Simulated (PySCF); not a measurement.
# Geometry relaxation of C6H10OSn

The run: geometry relaxation of C6H10OSn. Method and program: PBE0-D3(BJ)/def2-SVP geometry optimisation from the GFN2-xTB point and Hessian, gas phase (PySCF 2.14.0).

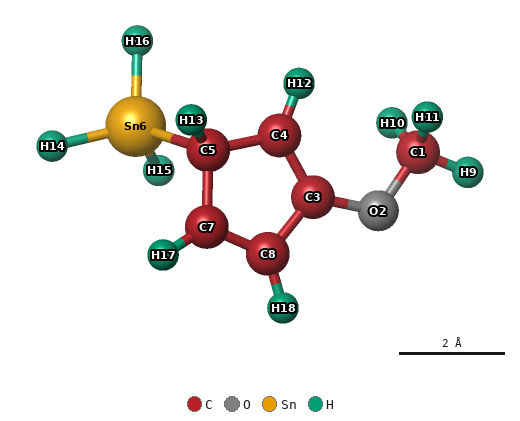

*The input geometry (ball-and-stick view, seen at a tilt; atoms are numbered from 1 in the order of the input). Sticks mark near contacts.*

**Input**
```
{"job": {"xc": "PBE0", "basis": "def2-SVP", "kind": "refine"}, "charge": 0, "multiplicity": 1}
C      2.764787     1.066526    -0.393243
O      2.230060    -0.210331    -0.635324
C      1.005711    -0.450781    -0.106325
C      0.207723     0.335087     0.652446
C     -1.039236    -0.399794     0.930966
Sn    -2.625262     0.559871    -0.253556
C     -0.819006    -1.725256     0.327065
C      0.365436    -1.729133    -0.307459
H      3.726499     1.096973    -0.902251
H      2.111777     1.850044    -0.793193
H      2.911939     1.238788     0.678255
H      0.404026     1.320923     1.029075
H     -1.368772    -0.401244     1.966185
H     -4.101831    -0.229189    -0.138210
H     -2.188549     0.615586    -1.858377
H     -2.886373     2.137455     0.250809
H     -1.518292    -2.537012     0.405903
H      0.810604    -2.532196    -0.864423
```

The first line tells a small driver script what to run in PySCF; the rest is the geometry in Å.

Run as:
```bash
OMP_NUM_THREADS=1 python <driver script> task.json out
```

**What the program printed**
```
step      E/eV     max force
  0    -14246.09702   1.0982
  1    -14246.19054   0.6103
  2    -14246.21452   0.1458
  3    -14246.21610   0.0398
  4    -14246.21620   0.0075
```

**Trajectory as extended XYZ (Å, eV, eV/Å), 5 frames, from step=0 to step=4**
```
18
Properties=species:S:1:pos:R:3:forces:R:3 step=0 energy=-14246.09702
C     2.7648    1.0665   -0.3932   -0.1920  -0.4870  -0.1060
O     2.2301   -0.2103   -0.6353   -0.5720  -0.0170   0.2270
C     1.0057   -0.4508   -0.1063    0.9760  -0.1610  -0.4770
C     0.2077    0.3351    0.6524   -0.3300   0.4100   0.2670
C    -1.0392   -0.3998    0.9310    0.0720   0.0150  -0.3480
Sn   -2.6253    0.5599   -0.2536    0.2250  -0.1410   0.2630
C    -0.8190   -1.7253    0.3271   -0.4020   0.1990   0.2380
C     0.3654   -1.7291   -0.3075    0.4460   0.0590  -0.1810
H     3.7265    1.0970   -0.9023    0.2900   0.0860  -0.1190
H     2.1118    1.8500   -0.7932   -0.1640   0.2370  -0.0960
H     2.9119    1.2388    0.6783    0.0490   0.0750   0.3020
H     0.4040    1.3209    1.0291    0.1780   0.5740   0.1260
H    -1.3688   -0.4012    1.9662   -0.2730   0.0340   0.4700
H    -4.1018   -0.2292   -0.1382   -0.4870  -0.4070   0.1470
H    -2.1885    0.6156   -1.8584    0.3360  -0.0750  -0.6640
H    -2.8864    2.1375    0.2508    0.0040   0.5800   0.3230
H    -1.5183   -2.5370    0.4059   -0.3760  -0.5120  -0.0220
H     0.8106   -2.5322   -0.8644    0.2180  -0.4690  -0.3490
18
Properties=species:S:1:pos:R:3:forces:R:3 step=1 energy=-14246.19054
C     2.7477    1.0673   -0.4006   -0.0960  -0.2390  -0.0590
O     2.2083   -0.2032   -0.6502   -0.3080   0.0010   0.1360
C     0.9998   -0.4503   -0.1052    0.5390  -0.0830  -0.2740
C     0.2076    0.3385    0.6706   -0.1440   0.2520   0.1480
C    -1.0370   -0.4025    0.9505   -0.0210   0.0300  -0.1480
Sn   -2.6061    0.5606   -0.2640    0.0090   0.0030   0.0370
C    -0.8272   -1.7265    0.3375   -0.2270   0.0680   0.1190
C     0.3573   -1.7281   -0.3120    0.2500  -0.0060  -0.1120
H     3.7079    1.1109   -0.9205    0.1500   0.0420  -0.0640
H     2.0893    1.8620   -0.7825   -0.0830   0.1150  -0.0440
H     2.9091    1.2303    0.6752    0.0240   0.0320   0.1520
H     0.4151    1.3308    1.0436    0.0890   0.3140   0.0590
H    -1.3934   -0.3963    1.9842   -0.1550   0.0250   0.2260
H    -4.1029   -0.2592   -0.1395   -0.0790  -0.1150   0.0610
H    -2.0980    0.5820   -1.8843    0.1210  -0.0510  -0.1400
H    -2.8493    2.1675    0.2656    0.0290   0.1160   0.1110
H    -1.5296   -2.5461    0.4105   -0.2070  -0.2640  -0.0180
H     0.7925   -2.5314   -0.8906    0.1100  -0.2400  -0.1900
18
Properties=species:S:1:pos:R:3:forces:R:3 step=2 energy=-14246.21452
C     2.7319    1.0686   -0.4055   -0.0070  -0.0170  -0.0100
O     2.1864   -0.1952   -0.6627   -0.0670   0.0160   0.0310
C     0.9919   -0.4480   -0.1040    0.1300  -0.0200  -0.0630
C     0.2062    0.3450    0.6873   -0.0380   0.0640   0.0330
C    -1.0408   -0.3999    0.9670    0.0350  -0.0250   0.0300
Sn   -2.5847    0.5597   -0.2732    0.0460  -0.0130  -0.0350
C    -0.8396   -1.7245    0.3450   -0.0680   0.0120   0.0240
C     0.3456   -1.7249   -0.3178    0.0680  -0.0370  -0.0420
H     3.6853    1.1266   -0.9454    0.0110   0.0050  -0.0010
H     2.0639    1.8747   -0.7597    0.0040  -0.0050   0.0000
H     2.9169    1.2166    0.6736   -0.0040   0.0010   0.0020
H     0.4222    1.3460    1.0517    0.0110   0.0650   0.0070
H    -1.4203   -0.3882    1.9994   -0.0370   0.0130   0.0170
H    -4.0744   -0.2777   -0.1388   -0.0650  -0.0460   0.0170
H    -2.0111    0.5326   -1.8808    0.0160  -0.0060  -0.0200
H    -2.8084    2.1701    0.2654   -0.0020   0.0680   0.0390
H    -1.5491   -2.5484    0.4075   -0.0470  -0.0460  -0.0070
H     0.7693   -2.5266   -0.9207    0.0150  -0.0290  -0.0230
18
Properties=species:S:1:pos:R:3:forces:R:3 step=3 energy=-14246.21610
C     2.7331    1.0684   -0.4070   -0.0090  -0.0230  -0.0020
O     2.1859   -0.1943   -0.6633    0.0150   0.0000  -0.0090
C     0.9943   -0.4489   -0.1039   -0.0090  -0.0060   0.0070
C     0.2064    0.3470    0.6866    0.0000   0.0060   0.0000
C    -1.0383   -0.4019    0.9686   -0.0210   0.0090   0.0000
Sn   -2.5843    0.5591   -0.2742   -0.0080   0.0000   0.0390
C    -0.8394   -1.7264    0.3448   -0.0050  -0.0040  -0.0010
C     0.3489   -1.7279   -0.3172   -0.0010   0.0100  -0.0010
H     3.6968    1.1186   -0.9281    0.0190  -0.0030  -0.0130
H     2.0765    1.8739   -0.7801   -0.0200   0.0230  -0.0090
H     2.8976    1.2247    0.6736    0.0050   0.0020   0.0260
H     0.4186    1.3546    1.0408   -0.0030  -0.0110   0.0010
H    -1.4302   -0.3841    1.9975    0.0080  -0.0010  -0.0160
H    -4.0771   -0.2857   -0.1318    0.0120   0.0060  -0.0020
H    -2.0112    0.5378   -1.8817    0.0080  -0.0010  -0.0210
H    -2.8050    2.1700    0.2847    0.0010  -0.0110  -0.0060
H    -1.5534   -2.5496    0.4020    0.0070   0.0050   0.0040
H     0.7720   -2.5290   -0.9232    0.0010  -0.0010   0.0020
18
Properties=species:S:1:pos:R:3:forces:R:3 step=4 energy=-14246.21620
C     2.7307    1.0689   -0.4078    0.0020   0.0070   0.0020
O     2.1835   -0.1933   -0.6655   -0.0050  -0.0030   0.0020
C     0.9930   -0.4489   -0.1034   -0.0010   0.0020  -0.0020
C     0.2059    0.3464    0.6885    0.0000  -0.0060   0.0000
C    -1.0391   -0.4022    0.9703    0.0000   0.0010  -0.0040
Sn   -2.5813    0.5595   -0.2748    0.0030  -0.0010  -0.0040
C    -0.8404   -1.7266    0.3463    0.0040   0.0030   0.0000
C     0.3473   -1.7275   -0.3169   -0.0020   0.0030   0.0030
H     3.6893    1.1235   -0.9396   -0.0040   0.0010   0.0030
H     2.0679    1.8762   -0.7693    0.0050  -0.0050   0.0010
H     2.9067    1.2194    0.6728   -0.0010   0.0000  -0.0060
H     0.4190    1.3525    1.0455    0.0000   0.0010   0.0000
H    -1.4307   -0.3846    1.9988    0.0000   0.0000   0.0000
H    -4.0745   -0.2838   -0.1377    0.0020   0.0010   0.0000
H    -2.0007    0.5350   -1.8820   -0.0040   0.0010   0.0060
H    -2.8024    2.1708    0.2803    0.0000  -0.0020  -0.0010
H    -1.5533   -2.5501    0.4055    0.0000   0.0000   0.0000
H     0.7705   -2.5287   -0.9226    0.0000  -0.0010  -0.0010
```

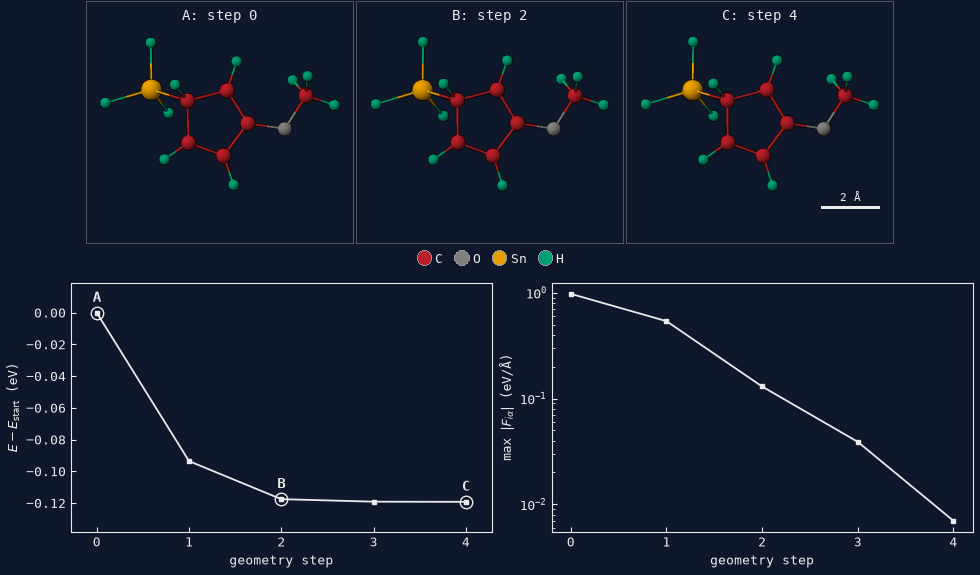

*Frames of the relaxation (ball-and-stick view, seen at a tilt) above the curves, on which the letters mark them (steps are counted from 0).*

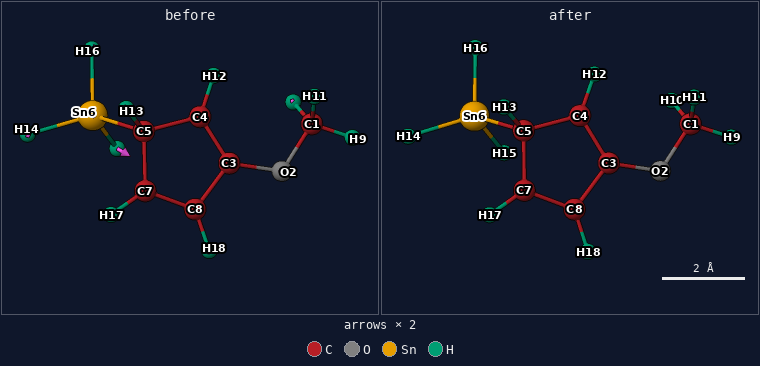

*Before (left) and after (right) the relaxation, at one scale (ball-and-stick view, seen at a tilt). The pink arrows give the displacements, magnified 2 times.*

The atom that moves furthest after the best rigid fit is H15 (0.21 Å). Largest moves by element: H 0.21 Å, O 0.06 Å, Sn 0.05 Å, C 0.04 Å. Among the contacts that change: Sn6–H15 1.664 → 1.709 Å, Sn6–H14 1.678 → 1.720 Å, C3–C4 1.353 → 1.371 Å, C7–C8 1.344 → 1.360 Å. Among the angles that change: H15–Sn6–H16 107.4° → 111.2°, C5–Sn6–H15 110.2° → 106.7°, H14–Sn6–H15 108.2° → 111.3°. The energy falls by 0.119 eV in 4 geometry steps. Largest force component: 0.98 eV/Å at the start, 0.007 eV/Å at the end. (Atoms are counted from 1 in the order of the input.)

**Key numbers**

| quantity | value |
| --- | --- |
| outcome | converged |
| total energy | −523.538793 hartree |
| hardware | 1 CPU thread, shared host |
| wall time | 1.8 min |
| peak memory | 0.84 GiB |

Hardware: one thread of Arm Neoverse V2. The machine was shared with other jobs.
